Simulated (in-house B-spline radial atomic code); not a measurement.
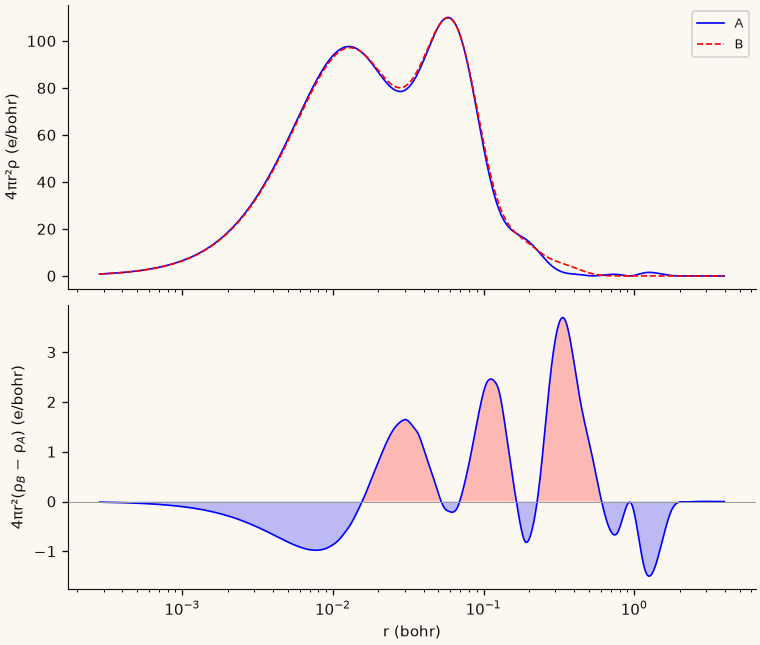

Lu⁵⁸⁺ (Z = 71, 13 electrons) was computed in two configurations: [Ne] 3s1 3p1 4d1 (open shells shared over both j by 2j + 1); [Ne] 3s2 7f1 (open shells shared over both j by 2j + 1). The calculation used an in-house B-spline radial code at this level: Dirac-Hartree-Fock, average of configuration, Fermi nucleus, basis-set limit.

The plot shows both radial densities and the radial density of run B less that of run A; on the logarithmic r axis, areas aren't charges.

**Assign A and B and describe the change of the density.**

A is [Ne] 3s2 7f1 (open shells shared over both j by 2j + 1); B is [Ne] 3s1 3p1 4d1 (open shells shared over both j by 2j + 1). B holds 0.90 electrons more than A where the difference is positive (most at r = 0.34 bohr) and 0.90 electrons fewer where it is negative (most at r = 1.3 bohr), with no net change. The energy of B less that of A is −1746 eV.

Of two timed runs behind this, the shorter took 0.76 s of wall time and the longer 0.77 s, on one thread (processor not recorded).
